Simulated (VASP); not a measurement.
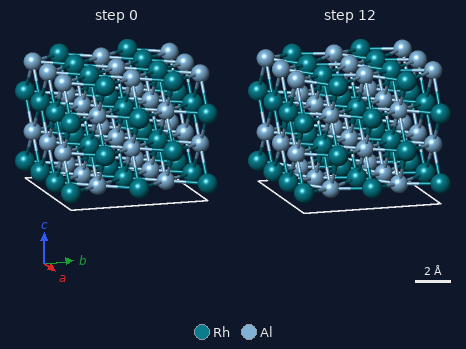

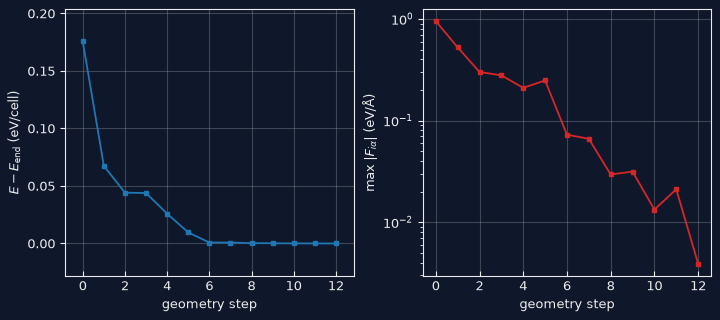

First and last geometry of a relaxation of a slab of composition AlRh, with the history of the run. Style: ball-and-stick. Shown: the 3 × 2 repeat of the cell, outlined in the plane, without the vacuum, slightly off an axis.

The run lets the atoms move in a fixed cell.

The calculation used Kohn-Sham DFT of a periodic cell, PBEsol, VASP PAW PBE potentials, recommended in VASP 6.6.1.

Input
```
  PREC = Accurate
  ENCUT = 230
  EDIFF = 1E-6
  ISMEAR = 1
  SIGMA = 0.1
  LREAL = F
  LASPH = T
  NELM = 120
  ALGO = Fast
  ISIF = 2
  LWAVE = F
  LCHARG = F
  LDIPOL = T
  IDIPOL = 3
  DIPOL = 0.5 0.5 0.500
  GGA = PS
  IBRION = 2
  NSW = 90
  EDIFFG = -0.01
  KPAR = 2
```

Launched with:
```bash
cat potpaw_PBE.64/Rh_pv/POTCAR potpaw_PBE.64/Al/POTCAR > POTCAR
mpirun -np 2 vasp_std > vasp.out
```

Q: Did the run converge, and what did it change?

A: It converged. The energy falls by 0.176 eV per cell of the calculation in 12 geometry steps. The largest force component goes from 0.95 to 0.0039 eV/Å. The largest moves relative to the layer's centre, 0.19 Å, are those of Al atoms. Rh stays in place. The cell doesn't change. Some distances before and after: Al–Rh 2.532 → 2.683 Å, Al–Rh 2.532 → 2.567 Å, Al–Rh 2.532 → 2.497 Å, Al–Rh 2.532 → 2.539 Å. Bond angles that change, for instance: Rh–Al–Rh 180.0° → 171.4°, Al–Rh–Al 180.0° → 171.4°, Rh–Al–Rh 109.5° → 104.5°.

Run time: the PBEsol relaxation behind this (8 atoms in its input) took 6.5 min of wall time on 2 MPI ranks of AMD EPYC 7R13 (Zen 3). The host was shared, so the time is rough.
